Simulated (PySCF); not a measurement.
**Geometry relaxation, with input and output: C3H8O2**

The run: geometry relaxation of C3H8O2, SMILES COCCO. Method and program: PBE0-D3(BJ)/def2-SVP geometry optimisation from a GFN2-xTB Hessian, gas phase (PySCF 2.14.0).

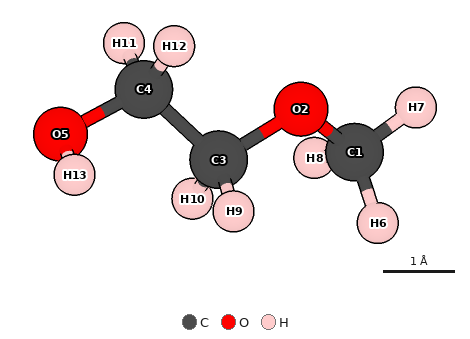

*The starting structure (ball-and-stick view, seen at a tilt; atoms are numbered from 1 in the order of the input).*

Bond lengths as drawn: C–C 1.53 Å, C–H 1.09 to 1.10 Å, C–O 1.40 to 1.41 Å and H–O 0.96 Å.

## Key numbers

| quantity | value |
| --- | --- |
| outcome | converged |
| total energy | −269.051523 hartree |
| hardware | 1 CPU thread, shared host |
| wall time | 40 s |
| peak memory | 0.43 GiB |

## The input
```
{"job": {"kind": "geom", "xc": "PBE0", "basis": "def2-SVP", "d3": "d3bj", "grid": 1, "maxiter": 40}, "charge": 0, "multiplicity": 1}
C     -2.111036    -0.194038     0.260907
O     -0.791516    -0.546741     0.588549
C      0.169563     0.158970    -0.157266
C      1.407276    -0.728730    -0.312296
O      2.454292    -0.076050    -0.983026
H     -2.298173     0.870789     0.449882
H     -2.759220    -0.793983     0.896015
H     -2.331022    -0.406860    -0.792656
H      0.443222     1.094834     0.362285
H     -0.225817     0.427344    -1.149034
H      1.157644    -1.602458    -0.916343
H      1.720324    -1.072197     0.682527
H      2.725579     0.693251    -0.469203
```

The first line tells a small driver script what to run in PySCF; the rest is the geometry in Å.

Command:
```bash
OMP_NUM_THREADS=1 python <driver script> task.json out
```

## Log
```
step      E/eV     max force
  0     -7321.19570   0.8649
  1     -7321.23693   0.3884
  2     -7321.24415   0.2438
  3     -7321.24175   0.6744
  4     -7321.25137   0.2133
  5     -7321.25795   0.2116
  6     -7321.25691   0.4388
  7     -7321.26168   0.0725
  8     -7321.26332   0.1380
  9     -7321.26419   0.0836
 10     -7321.26485   0.0226
```

## Trajectory as extended XYZ (Å, eV, eV/Å), 8 of the 11 frames kept, from step=0 to step=10
```
13
Properties=species:S:1:pos:R:3:forces:R:3 step=0 energy=-7321.19570
C    -2.1110   -0.1940    0.2609    0.7990  -0.1420   0.2990
O    -0.7915   -0.5467    0.5885   -0.0640   0.1690  -0.3780
C     0.1696    0.1590   -0.1573    0.0460  -0.7040   0.2800
C     1.4073   -0.7287   -0.3123    0.0600   0.7840  -0.0950
O     2.4543   -0.0761   -0.9830   -0.0660   0.0950  -0.0770
H    -2.2982    0.8708    0.4499   -0.1680   0.2950   0.0520
H    -2.7592   -0.7940    0.8960   -0.3440  -0.1480   0.1700
H    -2.3310   -0.4069   -0.7927   -0.1350  -0.0520  -0.3050
H     0.4432    1.0948    0.3623    0.0710   0.2190   0.0160
H    -0.2258    0.4273   -1.1490    0.0510   0.0710  -0.2090
H     1.1576   -1.6025   -0.9163   -0.1490  -0.2880  -0.0590
H     1.7203   -1.0722    0.6825   -0.0460  -0.2000   0.2760
H     2.7256    0.6933   -0.4692   -0.0560  -0.0990   0.0300
13
Properties=species:S:1:pos:R:3:forces:R:3 step=1 energy=-7321.23693
C    -2.1083   -0.1826    0.2694    0.0580  -0.0570  -0.1280
O    -0.8042   -0.6434    0.4885   -0.2280   0.2820  -0.1390
C     0.1620    0.1121   -0.1810    0.0520  -0.0520  -0.0500
C     1.4352   -0.7133   -0.2878   -0.0720  -0.0300  -0.0630
O     2.4392   -0.0542   -1.0088   -0.0370   0.0060   0.0410
H    -2.2479    0.8816    0.5678    0.0830  -0.1960  -0.0160
H    -2.7867   -0.8059    0.8699   -0.0050   0.0320  -0.0070
H    -2.4038   -0.2762   -0.8047    0.0920   0.0510   0.2890
H     0.3687    1.0701    0.3541   -0.0480  -0.0910  -0.0560
H    -0.1762    0.3842   -1.2044    0.0710  -0.0350   0.0720
H     1.1959   -1.6429   -0.8332    0.0420   0.0850   0.0580
H     1.7603   -1.0141    0.7279   -0.0070   0.0100  -0.0120
H     2.7268    0.7088   -0.4973   -0.0010  -0.0050   0.0120
13
Properties=species:S:1:pos:R:3:forces:R:3 step=3 energy=-7321.24175
C    -2.1098   -0.1544    0.3161    0.2540   0.1340  -0.1930
O    -0.8075   -0.6832    0.4100   -0.6090   0.2800  -0.0740
C     0.1406    0.0559   -0.2928    0.1510   0.0240  -0.0190
C     1.4529   -0.7205   -0.3002   -0.0560   0.0750   0.0080
O     2.4916   -0.0029   -0.9076   -0.0490  -0.0170  -0.0350
H    -2.1809    0.8968    0.7114    0.1140  -0.4980  -0.1980
H    -2.7687   -0.7956    0.9192   -0.0030   0.0250  -0.0270
H    -2.4834   -0.1528   -0.7450    0.1940   0.0270   0.4990
H     0.2952    1.0576    0.1792    0.0090  -0.1230  -0.0690
H    -0.1843    0.2434   -1.3397    0.0590   0.0080   0.0750
H     1.3148   -1.6483   -0.8815    0.0130   0.0660   0.0770
H     1.6953   -1.0225    0.7395   -0.0590   0.0120  -0.0490
H     2.7053    0.7508   -0.3482   -0.0170  -0.0120   0.0060
13
Properties=species:S:1:pos:R:3:forces:R:3 step=4 energy=-7321.25137
C    -2.1062   -0.1726    0.2952   -0.0490   0.0740   0.1160
O    -0.8091   -0.6451    0.4461    0.1630  -0.0610  -0.0560
C     0.1521    0.0902   -0.2493   -0.0900  -0.1330   0.0300
C     1.4362   -0.7143   -0.3003   -0.0010  -0.0210  -0.0180
O     2.4640   -0.0196   -0.9465   -0.0080  -0.1410  -0.1280
H    -2.2104    0.8823    0.6250   -0.0090  -0.0440  -0.0110
H    -2.7654   -0.7966    0.9162   -0.0120   0.0230  -0.0220
H    -2.4468   -0.2364   -0.7552   -0.0480   0.0250  -0.0690
H     0.3402    1.0644    0.2476    0.0080   0.1120   0.0380
H    -0.1746    0.3179   -1.2828   -0.0160   0.0010  -0.0420
H     1.2559   -1.6371   -0.8723   -0.0100  -0.0100   0.0030
H     1.7040   -1.0264    0.7268    0.0120   0.0050   0.0440
H     2.7212    0.7175   -0.3903    0.0610   0.1690   0.1150
13
Properties=species:S:1:pos:R:3:forces:R:3 step=6 energy=-7321.25691
C    -2.1046   -0.1541    0.3150   -0.1300   0.1370  -0.1450
O    -0.8270   -0.7098    0.3578   -0.1210   0.0930  -0.0400
C     0.1363    0.0426   -0.3080    0.0660   0.0500  -0.0210
C     1.4524   -0.7165   -0.2821   -0.0340  -0.0200   0.0280
O     2.4747   -0.0102   -0.9267    0.0300   0.0190   0.0250
H    -2.1446    0.8653    0.7767    0.0490  -0.3250  -0.1170
H    -2.7693   -0.8257    0.8835    0.0010   0.1320  -0.0970
H    -2.4909   -0.0614   -0.7349    0.1500  -0.0600   0.4080
H     0.2669    1.0394    0.1768    0.0070  -0.0670  -0.0360
H    -0.1516    0.2404   -1.3634    0.0160  -0.0180   0.0580
H     1.3242   -1.6723   -0.8177    0.0020   0.0670   0.0410
H     1.7003   -0.9702    0.7696   -0.0290   0.0160  -0.0700
H     2.6943    0.7564   -0.3864   -0.0090  -0.0250  -0.0330
13
Properties=species:S:1:pos:R:3:forces:R:3 step=7 energy=-7321.26168
C    -2.1042   -0.1582    0.3115   -0.0050   0.0010  -0.0500
O    -0.8225   -0.6989    0.3752   -0.0530  -0.0060   0.0060
C     0.1395    0.0506   -0.2959    0.0260   0.0650  -0.0190
C     1.4491   -0.7169   -0.2898    0.0100   0.0080   0.0140
O     2.4783   -0.0080   -0.9217   -0.0100   0.0080   0.0160
H    -2.1483    0.8713    0.7229    0.0230  -0.0340   0.0070
H    -2.7716   -0.7989    0.9054   -0.0020   0.0080  -0.0110
H    -2.4860   -0.1206   -0.7304    0.0140   0.0060   0.0560
H     0.2834    1.0420    0.1940    0.0020  -0.0340  -0.0210
H    -0.1581    0.2586   -1.3453    0.0060  -0.0120   0.0210
H     1.3117   -1.6583   -0.8441    0.0050   0.0050   0.0130
H     1.6951   -0.9942    0.7545   -0.0090   0.0060  -0.0140
H     2.6948    0.7555   -0.3762   -0.0080  -0.0200  -0.0170
13
Properties=species:S:1:pos:R:3:forces:R:3 step=9 energy=-7321.26419
C    -2.1032   -0.1551    0.3146   -0.0530   0.0240  -0.0370
O    -0.8309   -0.7175    0.3442   -0.0030   0.0060   0.0090
C     0.1360    0.0408   -0.3109    0.0200   0.0180  -0.0020
C     1.4520   -0.7146   -0.2779   -0.0100  -0.0150   0.0060
O     2.4765   -0.0146   -0.9257    0.0120   0.0030   0.0060
H    -2.1287    0.8502    0.7860    0.0100  -0.0600  -0.0160
H    -2.7792   -0.8199    0.8732    0.0120   0.0380  -0.0310
H    -2.4869   -0.0504   -0.7229    0.0200  -0.0050   0.0810
H     0.2621    1.0342    0.1783   -0.0040  -0.0190  -0.0100
H    -0.1446    0.2419   -1.3661    0.0060  -0.0070   0.0110
H     1.3242   -1.6721   -0.8068    0.0010   0.0130   0.0110
H     1.6963   -0.9625    0.7745   -0.0070   0.0110  -0.0230
H     2.6877    0.7636   -0.4000   -0.0060  -0.0060  -0.0050
13
Properties=species:S:1:pos:R:3:forces:R:3 step=10 energy=-7321.26485
C    -2.1029   -0.1527    0.3159    0.0200  -0.0100  -0.0030
O    -0.8339   -0.7248    0.3335   -0.0050   0.0080   0.0010
C     0.1354    0.0352   -0.3173   -0.0060  -0.0150   0.0000
C     1.4534   -0.7155   -0.2747    0.0110   0.0120  -0.0070
O     2.4789   -0.0158   -0.9226   -0.0070   0.0020   0.0100
H    -2.1181    0.8416    0.8058    0.0000   0.0050   0.0050
H    -2.7832   -0.8203    0.8626   -0.0080  -0.0010   0.0010
H    -2.4877   -0.0268   -0.7157   -0.0010   0.0060  -0.0060
H     0.2548    1.0287    0.1709    0.0030   0.0090   0.0010
H    -0.1394    0.2328   -1.3741    0.0010   0.0010  -0.0030
H     1.3317   -1.6766   -0.7974   -0.0010   0.0000   0.0030
H     1.6948   -0.9539    0.7794   -0.0030  -0.0050   0.0070
H     2.6773    0.7721   -0.4060   -0.0040  -0.0130  -0.0080
```

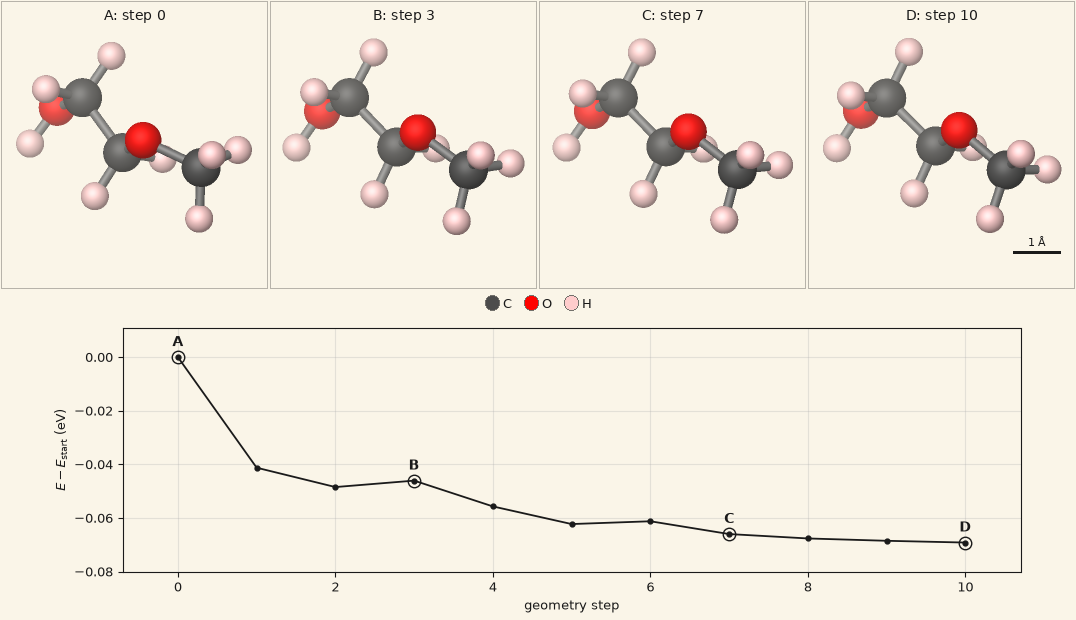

*Frames of the relaxation (ball-and-stick view, seen at a tilt) above the curves, on which the letters mark them (steps are counted from 0).*

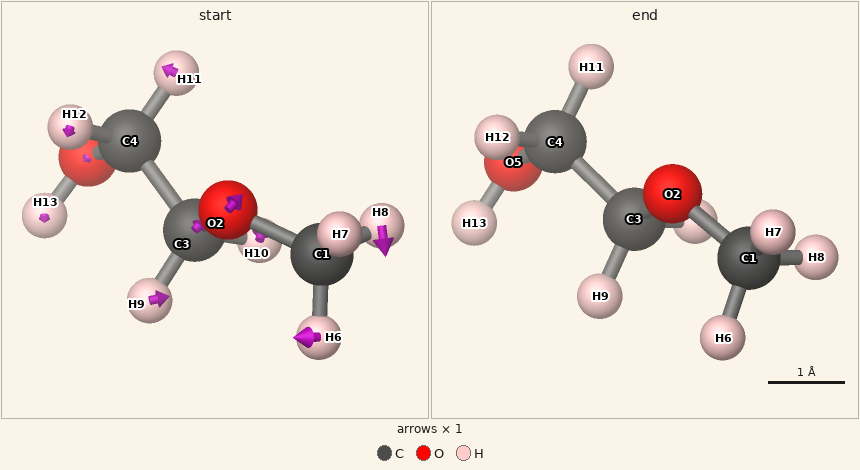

*Before (left) and after (right) the relaxation, at one scale (ball-and-stick view, seen at a tilt). The pink arrows give the displacements, at true length.*

Over 10 geometry steps the energy falls by 0.069 eV. Largest force component: 0.8 eV/Å at the start, 0.02 eV/Å at the end. The largest move after the best rigid fit is that of H8, 0.42 Å. Largest moves by element: H 0.42 Å, O 0.31 Å, C 0.20 Å. Among the contacts that change: C3–C4 1.531 → 1.517 Å, O2–C3 1.406 → 1.393 Å, C1–O2 1.405 → 1.392 Å, C1–H6 1.098 → 1.109 Å. (Atoms are counted from 1 in the order of the input.)

Hardware used: one thread of Arm Neoverse V1. The machine was shared with other jobs.
